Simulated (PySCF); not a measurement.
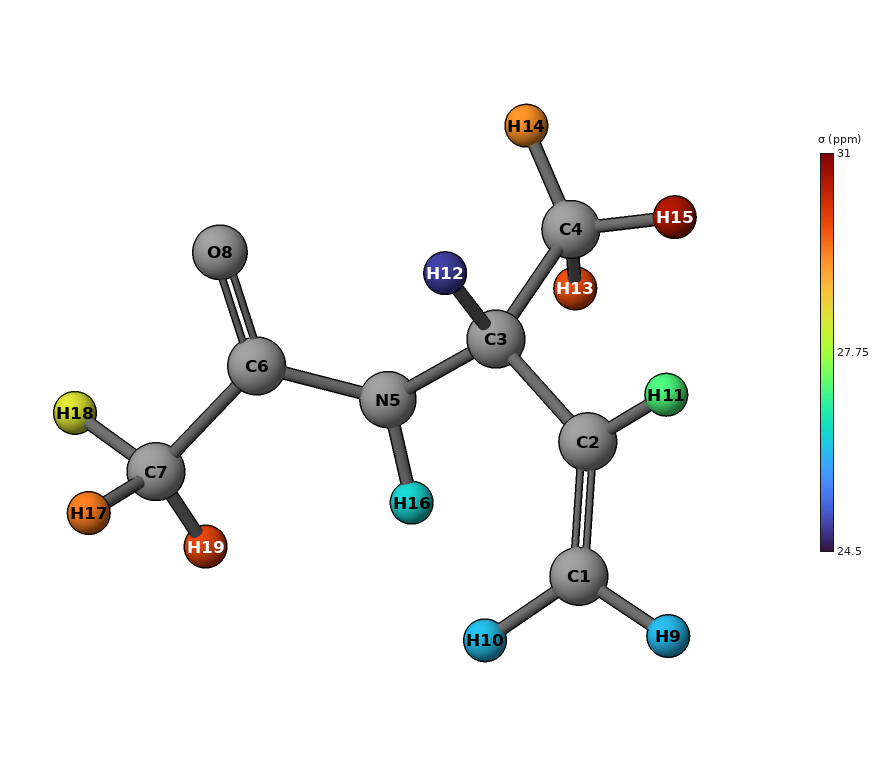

Atoms are coloured by their isotropic NMR shieldings (H only, the others grey). Geometry: a frame of a GFN2-xTB molecular-dynamics simulation, not a minimum. Properties computed with GIAO PBE0/pcSseg-1 NMR shielding, non-relativistic, gas phase (PySCF 2.14.0).

List the isotropic NMR shieldings of the H atoms.

```tsv
atom	σ (ppm)
H9	26.10
H10	26.16
H11	27.14
H12	24.91
H13	29.82
H14	29.22
H15	30.55
H16	26.41
H17	29.39
H18	28.33
H19	29.91
```

Cost: the PBE0/pcSseg-1 NMR shielding run behind this (19 atoms in its input) took 29 s of wall time on one thread (processor not recorded).
